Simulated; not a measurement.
# Ta(110) / 5.0 Å vacuum / Ta(110): how fine must the k-mesh be?, part 2 of 2

A convergence test of the meshes for Ta(110) / 5.0 Å vacuum / Ta(110).

unnamed code; plane-wave DFT, PBE, PAW files; density and current solved under bias between two reservoirs (Landauer), atoms on ideal sites.

So far. Step 4 (Transmission mesh of span 50 Å): The biased cycles converged, and the potential of a lead differs from one period to the next by at most 66 meV, more than the few hundredths of an eV wanted.

### 5. Transmission mesh of span 90 Å

This rung takes 11×11 points for the density and 34×34 for the transmission; the ladder names a rung by the width, 90 Å, that the transmission's count times the spacing of lattice rows has to reach.

Contents of input.yaml:

```yaml
crystal:
  lattice:
    - [1.65128, -2.3352625713, 0.0]
    - [1.65128, 2.3352625713, 0.0]
    - [0.0, 0.0, 65.7052514255]
  atoms:
    - { symbol: Ta, position: [0.0, 0.0, 0.1065363856] }
    - { symbol: Ta, position: [0.5, 0.5, 0.1420778761] }
    - { symbol: Ta, position: [0.0, 0.0, 0.1776193666] }
    - { symbol: Ta, position: [0.5, 0.5, 0.2131608572] }
    - { symbol: Ta, position: [0.0, 0.0, 0.2487023477] }
    - { symbol: Ta, position: [0.5, 0.5, 0.2842438382] }
    - { symbol: Ta, position: [0.0, 0.0, 0.3197853287] }
    - { symbol: Ta, position: [0.5, 0.5, 0.3553268193] }
    - { symbol: Ta, position: [0.0, 0.0, 0.3908683098] }
    - { symbol: Ta, position: [0.5, 0.5, 0.4264098003] }
    - { symbol: Ta, position: [0.0, 0.0, 0.4619512909] }
    - { symbol: Ta, position: [0.0, 0.0, 0.5380487091] }
    - { symbol: Ta, position: [0.5, 0.5, 0.5735901997] }
    - { symbol: Ta, position: [0.0, 0.0, 0.6091316902] }
    - { symbol: Ta, position: [0.5, 0.5, 0.6446731807] }
    - { symbol: Ta, position: [0.0, 0.0, 0.6802146713] }
    - { symbol: Ta, position: [0.5, 0.5, 0.7157561618] }
    - { symbol: Ta, position: [0.0, 0.0, 0.7512976523] }
    - { symbol: Ta, position: [0.5, 0.5, 0.7868391428] }
    - { symbol: Ta, position: [0.0, 0.0, 0.8223806334] }
    - { symbol: Ta, position: [0.5, 0.5, 0.8579221239] }
    - { symbol: Ta, position: [0.0, 0.0, 0.8934636144] }
kpoints:
  mp_grid: { grid: [11, 11, 1] }
hamiltonian:
  xc: pbe
scf:
  occupations: { method: fermi_dirac, width: 0.1 }
  max_iter: 80
output:
  current_voltage:
    leads: [[4, 6], [15, 17]]
    bias: [0.5]
    kmesh: [34, 34]
    de: 0.036
    electrode_ends: [10, 11]
  write_potential: true
  write_density: true
  volumetric_format: npy
```

Launch:

```bash
$ dft run input.yaml --threads 4 --pin off --max-ram 15360MiB --backend cpu --events-out ev --progress --plain --runs-dir out
```

Numbers of over 12 decimals in the logs are rounded to 6 here.

The program printed:

```text
[...]
Crystal: 22 atoms, lattice volume = 506.742 Å³
Basis set: ecut = 420 eV, 9953 PW (Γ)
Bands: 172, of which v1, the nominal top of the filled ones, is band 143 counted from 1 (142 counted from 0)
Symmetry: 8 space group operations
[...]
k-points: 36 of 121
[...]
SCF iter   1: F=—  HF=-218506.225603 eV  |F-HF|=—  |Δ(HF+E_count)|=         —  Δρ=1.53e-2  dr2=1.39e2  ethr=1.77e-3  ⟨swp⟩=8.0  Hψ=27997  notcnv=0  defer=52
[...]
SCF iter   8: F=-218505.483910 eV  HF=-218505.483910 eV  |F-HF|=7.36e-9  |Δ(HF+E_count)|=   5.11e-8  Δρ=1.68e-6  dr2=2.61e-8  ethr=3.50e-11  ⟨swp⟩=15.6  Hψ=22579  notcnv=0
SCF 1 converged in 8 iterations: F = -218505.483910 eV  dr2 = 2.61e-8
[...]
bias +0 V, iteration  1: dr2 1.73e-1 eV, mean Fermi level 13.6891 eV
bias +0 V, iteration  2: dr2 4.36e-4 eV, mean Fermi level 13.6891 eV
bias +0 V, iteration  3: dr2 2.22e-4 eV, mean Fermi level 13.6895 eV
bias +0 V, iteration  4: dr2 6.86e-6 eV, mean Fermi level 13.6896 eV
bias +0 V, iteration  5: dr2 3.99e-7 eV, mean Fermi level 13.6898 eV
bias +0 V, iteration  6: dr2 4.30e-8 eV, mean Fermi level 13.6898 eV
bias +0.5 V, iteration  1: dr2 8.75e2 eV, mean Fermi level 13.7121 eV
bias +0.5 V, iteration  2: dr2 7.40e1 eV, mean Fermi level 13.6898 eV
bias +0.5 V, iteration  3: dr2 8.18e-1 eV, mean Fermi level 13.6877 eV
bias +0.5 V, iteration  4: dr2 4.42e-3 eV, mean Fermi level 13.6867 eV
bias +0.5 V, iteration  5: dr2 1.95e-4 eV, mean Fermi level 13.6867 eV
bias +0.5 V, iteration  6: dr2 6.47e-5 eV, mean Fermi level 13.6866 eV
bias +0.5 V, iteration  7: dr2 2.65e-6 eV, mean Fermi level 13.6866 eV
bias +0.5 V, iteration  8: dr2 3.49e-7 eV, mean Fermi level 13.6866 eV
bias +0.5 V, iteration  9: dr2 2.99e-8 eV, mean Fermi level 13.6865 eV
transmission: 1259 of 12587 steps passed
transmission: 2518 of 12587 steps passed
[...]
transmission: 12587 of 12587 steps passed
[...]
SCF converged after 8 iterations
Free energy (F): -218505.483910 eV
[...]
Internal energy: -218504.536701 eV  (E = F + TS)
E sigma→0 (E₀):  -218505.010306 eV
Entropy (-TS):   -0.947209 eV (-43.055 meV/atom)
Fermi energy:    13.684373 eV
[...]
--- Band table (eV; the first three rows and the last of 36) ---
  k-point 0: bands = [... 139 lower, 14.0465, 14.1721, 14.1735, 14.1863, 14.1864, 14.2303, 14.3169, 14.3213, ... 25 higher]
  k-point 1: bands = [... 139 lower, 13.8821, 13.9210, 14.0276, 14.0280, 14.0735, 14.0736, 14.1553, 14.2102, ... 25 higher]
  k-point 2: bands = [... 139 lower, 13.5185, 13.5718, 13.5848, 13.6316, 13.6883, 13.6890, 13.7730, 13.7785, ... 25 higher]
  k-point 35: bands = [... 139 lower, 14.6048, 14.8528, 14.8583, 15.2007, 15.3571, 15.3574, 15.4328, 15.5501, ... 25 higher]
--- Current–voltage curve ---
[...]
electrodes : end at 30.35 and 35.35 Å
  density    : 275 bands, filled at a thermal energy of 1.000e-1 eV; current at 300 K
[...]
At 0 V the conductance is 2.3466e-5 S, 3.0427e14 S/m².
```

It took 17 min on 4 threads of Intel Xeon 6975P-C (Granite Rapids), shared host; peak memory 6.5 GiB.

Numbers from this step:

```
free energy                               : -218505.4839 eV
energy at zero smearing                   : -218505.0103 eV
Fermi energy                              : 13.68 eV
conductance at 0 V                        : 3.04e14 S/m²
conductance at 0 V per cell               : 0.3029 G₀
current at 0.5 V                          : 7.48e-6 A
voltage drop at 0.5 V                     : 0.4422 V
I/V at the lowest positive bias, per cell : 0.1932 G₀
```

Cell area 7.712 Å². The current through one cell, I by bias:

| bias (V) | current through one cell, I (μA) |
| --- | --- |
| 0.000 | 0 |
| 0.500 | 7.48 |

Curves for up to five of the biases; the window between the two Fermi levels is ±V/2. The transmission per spin, zone mean by energy, zero at the mean Fermi level; read off at these points:

```csv
energy (eV),0 V,0.5 V
-0.540,-,0.208
-0.468,-,0.214
-0.396,-,0.212
-0.360,-,0.199
-0.288,0.333,0.193
-0.216,0.329,0.188
-0.144,0.326,0.208
-0.108,0.316,0.210
-0.036,0.310,0.208
0.000,0.308,0.196
0.036,0.294,0.198
0.108,0.277,0.188
0.144,0.286,0.186
0.216,0.268,0.170
0.288,0.262,0.139
0.360,-,0.123
0.396,-,0.115
0.468,-,0.105
0.540,-,0.0952
```

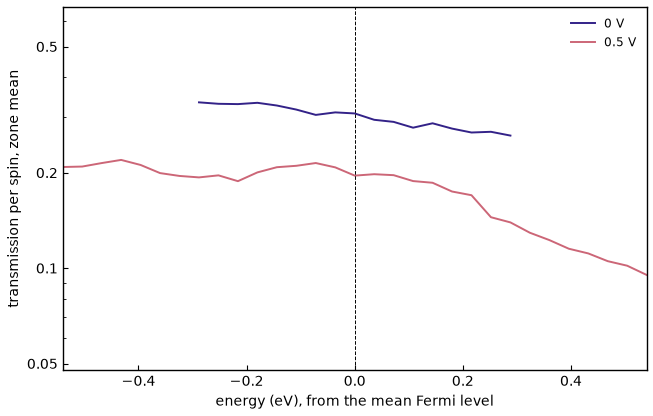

Transmission per spin, zone mean, plotted against energy.

Open channels of the leads at 0 V, zone mean against energy, zero at the Fermi level:

```
energy (eV)  channels left  channels right
     -0.288           2.06            2.06
     -0.252           2.05            2.05
     -0.216           2.00            2.00
     -0.180           1.92            1.92
     -0.144           1.90            1.90
     -0.108           1.84            1.84
     -0.072           1.81            1.81
     -0.036           1.76            1.76
      0.000           1.73            1.73
      0.036           1.67            1.67
      0.072           1.60            1.60
      0.108           1.53            1.53
      0.144           1.52            1.52
      0.180           1.50            1.50
      0.216           1.44            1.44
      0.252           1.39            1.39
      0.288           1.35            1.35
```

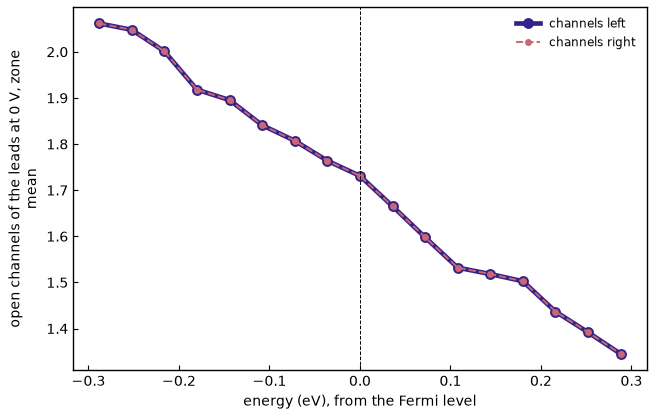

Open channels of the leads at 0 V, zone mean against energy.

Table of Hartree potential energy less that at 0 V, planar mean, 0.5 V by z:

```
z (Å)  Hartree potential energy less that at 0 V, planar mean, 0.5 V (eV)
    0                                                            -0.00406
    5                                                               0.238
   10                                                               0.246
   15                                                               0.239
   20                                                               0.213
   25                                                               0.215
   30                                                               0.208
   35                                                              -0.155
   40                                                              -0.215
   45                                                              -0.228
   50                                                              -0.245
   55                                                              -0.253
   60                                                              -0.256
   65                                                             -0.0404
```

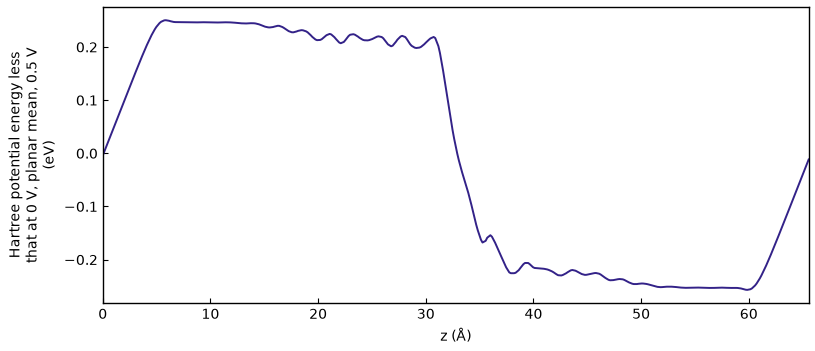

Hartree potential energy less that at 0 V, planar mean, 0.5 V, plotted against z.

The conductance at 0 V is 3.0e14 S/m², 4.0 % over the 2.9e14 S/m² of the last finished run.

### 6. Current against the setting

This step: plane-wave DFT, PBE, PAW files; density and current solved under bias between two reservoirs (Landauer), atoms on ideal sites; current against the mesh across the current.

Table of current at 0.5 V by span of the transmission's mesh:

| span of the transmission's mesh (Å) | current at 0.5 V (μA) |
| --- | --- |
| 12.0 | 9.35 |
| 25.0 | 6.69 |
| 50.0 | 7.87 |
| 90.0 | 7.48 |

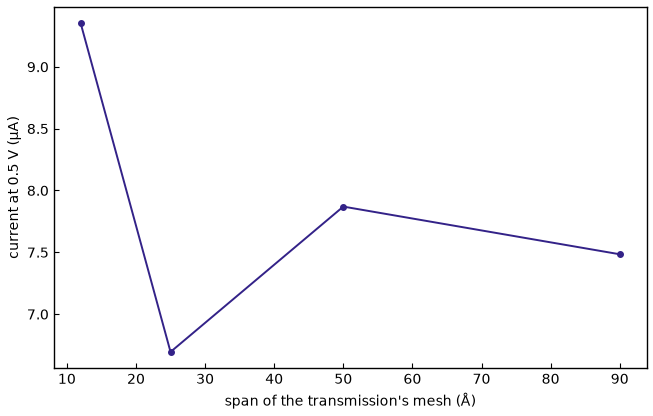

Current at 0.5 V, plotted against span of the transmission's mesh.

Table of conductance at 0 V by span of the transmission's mesh:

| span of the transmission's mesh (Å) | conductance at 0 V (S/m²) |
| --- | --- |
| 12.0 | 5.0e14 |
| 25.0 | 2.5e14 |
| 50.0 | 2.9e14 |
| 90.0 | 3.0e14 |

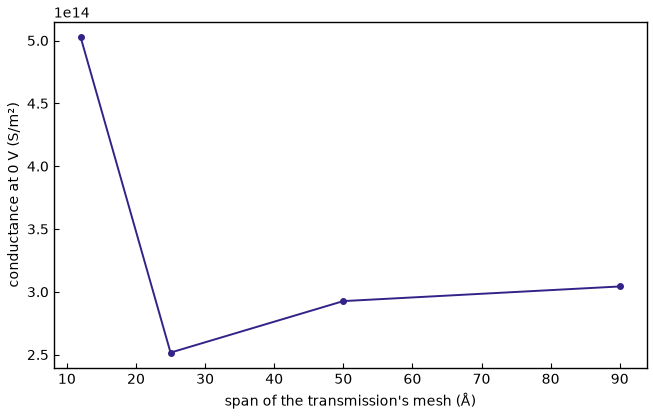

Conductance at 0 V against span of the transmission's mesh.

### 7. Summary of results

| Item | Value |
| --- | --- |
| current at 0.5 V, least span asked of the mesh across the current 50 Å | 7.870 µA |
| current at 0.5 V, least span asked of the mesh across the current 90 Å | 7.484 µA |

Over the ladder the current at 0.5 V spans 40 %. Against the dearest finished run (17 min), the cheapest (100 s) is 25 % off in the current and the next-dearest (6.5 min) 5.2 %. The dearest run is a reference, not a converged limit. Both meshes change along the ladder, but the two middle rungs share the density's mesh: between them the current moves by 18 %, the effect of the transmission's mesh alone. On every other k-point the current of the dearest run differs by up to 2.3 % (at 0.5 V), a sign, though no proof, that the mesh serves. The drop across the junction at 0.5 V runs from 0.424 to 0.466 V, and the leads' misfit from 52 to 122 meV. Spin-orbit coupling is left out, which matters for Ta.

[Logs are printed without paths, hosts, clocks, repeated set-up lines and the standing remarks that a program may print on its own settings, such as how far it seeks lower states.]

[Hosts, paths, dates, database ids (printed as entryN), source tags and the programs' standing remarks are cut or masked in the printed files.]
